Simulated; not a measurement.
## Geometry relaxation, with input and output: WOF4

System: WOF4.
Method: PBE/def2-SVP, RKS, core potentials def2-SVP.

The geometry comes from this level: PBE0-D4/def2-TZVP. Figures and captions count atoms from 1; the log counts them from 0 in places.

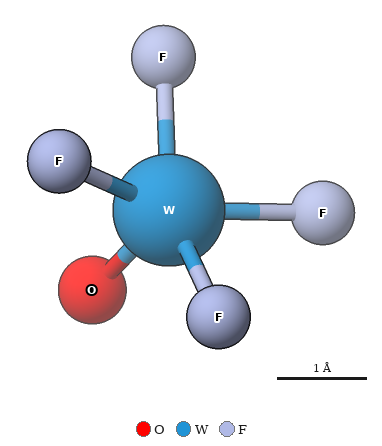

**Figure 1.** The starting structure (ball-and-stick view, seen at a tilt). Sticks mark near contacts. Bond lengths as drawn: F–W 1.85 Å and O–W 1.67 Å.

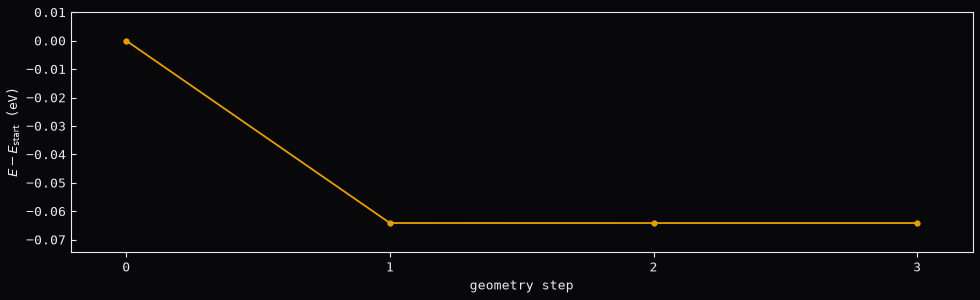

**Figure 2.** Progress of the relaxation, step by step (the first geometry is step 0 here and step 1 in the log).

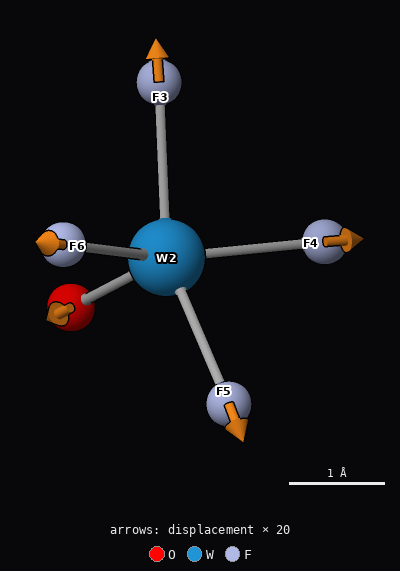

**Figure 3.** The starting structure with the displacements as orange arrows, magnified 20 times (ball-and-stick view, seen at a tilt). The two geometries are laid on each other by the best rigid fit. Over 3 geometry steps the energy falls by 0.064 eV. The largest force component goes from 1.6 to 0.0003 eV/Å. The largest moves after the best rigid fit, 0.025 Å, are those of F3, F4, F5 and F6. By element the largest moves are F 0.025 Å, O 0.023 Å, W 0.002 Å. Among the contacts that change: O1–W2 1.671 → 1.696 Å, W2–F3 1.848 → 1.872 Å. (Atoms are counted from 1 in the order of the input.)

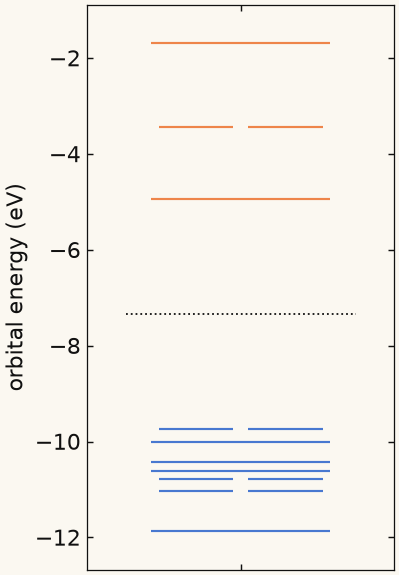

**Figure 4.** Orbital energies near the frontier; the dotted line parts filled from empty levels, and levels within 0.02 eV of each other stand side by side. Highest filled −9.74 eV, lowest empty −4.95 eV, 4.79 eV apart.

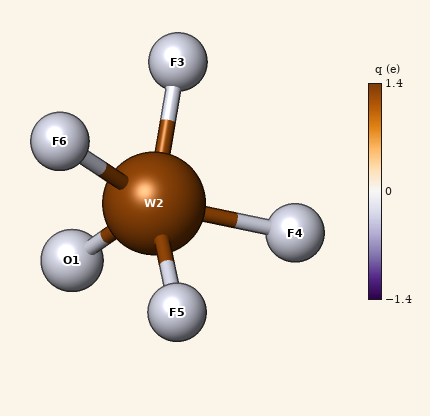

**Figure 5.** Mulliken charges, as the colour of each atom (ball-and-stick view, seen at a tilt; atoms are numbered from 1 in the order of the input). By element: O −0.23, W +1.29 and F −0.26 e.

The input that produced these results follows, with the program's output.

### The input
```yaml
crystal:
  periodic: [false, false, false]
  atoms:
    - {symbol: O, position_ang: [-1.628740, -0.246930, -0.471180]}
    - {symbol: W, position_ang: [-0.040770, -0.006180, -0.011790]}
    - {symbol: F, position_ang: [-0.123740, 1.167320, 1.412930]}
    - {symbol: F, position_ang: [0.534690, 1.440420, -1.006790]}
    - {symbol: F, position_ang: [0.958650, -1.040750, -1.171390]}
    - {symbol: F, position_ang: [0.299900, -1.313890, 1.248240]}
basis:
  gaussian: {orbitals: def2-SVP}
magnetization: {spin_polarized: false, initial_magnetization: 0}
hamiltonian: {xc: pbe}
relax: {f_tol: 0.002}
output: {orbitals: {seedname: orbitals}}
```

Launched with:
```bash
dft run molecule.yaml --threads 1 --pin off --max-ram 3480MiB --events-out events.jsonl --progress --plain --runs-dir runs
```

### The program's output
```
The last accepted step is kept in runs//last_step.txt (removed where the run ends without a failure and the disk answers)
Functional definition: PBE
  name "PBE"
  parameter kappa = 0.804
  parameter beta = 0.06672455060314922
  exchange = pbe_x(kappa = kappa, mu = beta*pi^2/3)
  correlation = pbe_c(beta = beta)
1042 factors; their error is unknown
mean field evaluation 1: about -14711.2298 eV, gradient 9.5e1 eV
mean field evaluation 2: about -14456.4478 eV, gradient 3.0e2 eV
mean field evaluation 4: about -14724.7253 eV, gradient 3.4e1 eV
mean field evaluation 8: about -14726.7411 eV, gradient 1.9e-1 eV
mean field evaluation 16: about -14726.6815 eV, gradient 2.2e-3 eV
mean field -14726.68151785 eV, -541.1955636777 hartree, gradient 1.6e-5 eV, S^2 0.000000; 0 other end points of the search recorded, 0 dependent functions left out
the calculation of the forces begins
reference -14726.68158582 eV, -541.1955661757 hartree; 29, 29 occupied and 73, 73 virtual orbitals, 1042 factors
relax step   1: F+E_penalty+E_count = -14726.68151785 eV  Δ(F+E_penalty+E_count) = +0.000e0 eV  max|allowed force component| = 1.619e0 eV/Å  Δτ_max = 0.0000 Å  (30 SCF iters, accepted)
these checks for a lower state are left out or cut short: starts, cluster_reference, orbital_swaps, neighbouring_geometries, increment
1042 factors; their error is unknown
mean field -14726.74566357 eV, -541.1979209894 hartree, gradient 5.2e-6 eV, S^2 0.000000; 0 other end points of the search recorded, 0 dependent functions left out
the calculation of the forces begins
reference -14726.74573185 eV, -541.1979234986 hartree; 29, 29 occupied and 73, 73 virtual orbitals, 1042 factors
relax step   2: F+E_penalty+E_count = -14726.74566357 eV  Δ(F+E_penalty+E_count) = -6.415e-2 eV  max|allowed force component| = 2.675e-2 eV/Å  Δτ_max = 0.0243 Å  (31 SCF iters, accepted)
these checks for a lower state are left out or cut short: starts, cluster_reference, orbital_swaps, neighbouring_geometries, increment
1042 factors; their error is unknown
mean field evaluation 32: about -14726.7457 eV, gradient 2.7e-5 eV
mean field -14726.74567386 eV, -541.1979213675 hartree, gradient 2.1e-5 eV, S^2 0.000000; 0 other end points of the search recorded, 0 dependent functions left out
the calculation of the forces begins
reference -14726.74574214 eV, -541.1979238768 hartree; 29, 29 occupied and 73, 73 virtual orbitals, 1042 factors
relax step   3: F+E_penalty+E_count = -14726.74567386 eV  Δ(F+E_penalty+E_count) = -1.029e-5 eV  max|allowed force component| = 2.027e-3 eV/Å  Δτ_max = 0.0004 Å  (31 SCF iters, accepted)
these checks for a lower state are left out or cut short: starts, cluster_reference, orbital_swaps, neighbouring_geometries, increment
1042 factors; their error is unknown
mean field -14726.74567396 eV, -541.1979213713 hartree, gradient 1.5e-5 eV, S^2 0.000000; 0 other end points of the search recorded, 0 dependent functions left out
the calculation of the forces begins
reference -14726.74574224 eV, -541.1979238806 hartree; 29, 29 occupied and 73, 73 virtual orbitals, 1042 factors
relax step   4: F+E_penalty+E_count = -14726.74567396 eV  Δ(F+E_penalty+E_count) = -1.042e-7 eV  max|allowed force component| = 2.978e-4 eV/Å  Δτ_max = 0.0001 Å  (19 SCF iters, accepted)
1042 factors; their error is unknown
mean field -14726.74567396 eV, -541.1979213713 hartree, gradient 1.5e-5 eV, S^2 0.000000; 1 other end points of the search recorded, 0 dependent functions left out
the calculation of the forces begins
reference -14726.74574224 eV, -541.1979238806 hartree; 29, 29 occupied and 73, 73 virtual orbitals, 1042 factors
Total energy: -14726.74574224 eV, -541.1979238806 hartree
Atom 0 at    -1.650555    -0.250238    -0.477491 Å, force     0.000298     0.000045     0.000086 eV/Å
Atom 1 at    -0.038791    -0.005882    -0.011218 Å, force    -0.000113    -0.000019    -0.000034 eV/Å
Atom 2 at    -0.126122     1.182989     1.431799 Å, force    -0.000086     0.000003     0.000016 eV/Å
Atom 3 at     0.541264     1.459767    -1.020552 Å, force    -0.000014    -0.000002    -0.000022 eV/Å
Atom 4 at     0.970882    -1.054920    -1.187407 Å, force    -0.000062    -0.000024    -0.000057 eV/Å
Atom 5 at     0.303312    -1.331726     1.264890 Å, force    -0.000023    -0.000003     0.000011 eV/Å
Dipole moment:     0.088900     0.013478     0.025718 e Å
```

### Trajectory as extended XYZ (Å, eV, eV/Å), 4 frames, from step=1 to step=4
```
6
Properties=species:S:1:pos:R:3:forces:R:3 step=1 energy=-14726.68152
O    -1.6287   -0.2469   -0.4712   -1.6189  -0.2454  -0.4683
W    -0.0408   -0.0062   -0.0118    0.7687   0.1163   0.2222
F    -0.1237    1.1673    1.4129   -0.0575   0.5832   0.7062
F     0.5347    1.4404   -1.0068    0.2712   0.7194  -0.5010
F     0.9587   -1.0408   -1.1714    0.4825  -0.5186  -0.5831
F     0.2999   -1.3139    1.2482    0.1540  -0.6549   0.6240
6
Properties=species:S:1:pos:R:3:forces:R:3 step=2 energy=-14726.74566
O    -1.6506   -0.2502   -0.4775   -0.0250  -0.0038  -0.0072
W    -0.0392   -0.0060   -0.0113    0.0268   0.0040   0.0077
F    -0.1259    1.1828    1.4316   -0.0024   0.0039   0.0046
F     0.5413    1.4595   -1.0203    0.0000   0.0049  -0.0042
F     0.9709   -1.0547   -1.1871    0.0015  -0.0040  -0.0048
F     0.3034   -1.3315    1.2647   -0.0008  -0.0050   0.0040
6
Properties=species:S:1:pos:R:3:forces:R:3 step=3 energy=-14726.74567
O    -1.6506   -0.2502   -0.4775   -0.0007  -0.0001  -0.0002
W    -0.0389   -0.0059   -0.0112    0.0020   0.0003   0.0006
F    -0.1261    1.1830    1.4318   -0.0004   0.0001   0.0000
F     0.5413    1.4597   -1.0205   -0.0003   0.0001  -0.0002
F     0.9709   -1.0549   -1.1874   -0.0003  -0.0002  -0.0002
F     0.3033   -1.3317    1.2649   -0.0003  -0.0001   0.0000
6
Properties=species:S:1:pos:R:3:forces:R:3 step=4 energy=-14726.74567
O    -1.6506   -0.2502   -0.4775    0.0003   0.0000   0.0001
W    -0.0388   -0.0059   -0.0112   -0.0001   0.0000   0.0000
F    -0.1261    1.1830    1.4318   -0.0001   0.0000   0.0000
F     0.5413    1.4598   -1.0206    0.0000   0.0000   0.0000
F     0.9709   -1.0549   -1.1874   -0.0001   0.0000  -0.0001
F     0.3033   -1.3317    1.2649    0.0000   0.0000   0.0000
```

### Summary

```json
{"quantity": "outcome", "value": "converged"}
{"quantity": "total energy", "value": "−541.197924 hartree"}
{"quantity": "basis functions", "value": "102"}
{"quantity": "largest force", "value": "0.000 eV/Å"}
{"quantity": "SCF solution under orbital rotations", "value": "stable"}
{"quantity": "HOMO", "value": "−9.74 eV"}
{"quantity": "LUMO", "value": "−4.95 eV"}
{"quantity": "dipole moment", "value": "0.45 D"}
{"quantity": "hardware", "value": "1 thread of Intel Xeon @ 2.70GHz, 189 GiB of memory available, shared host"}
{"quantity": "wall time", "value": "17 s"}
{"quantity": "peak memory", "value": "0.15 GiB"}
```
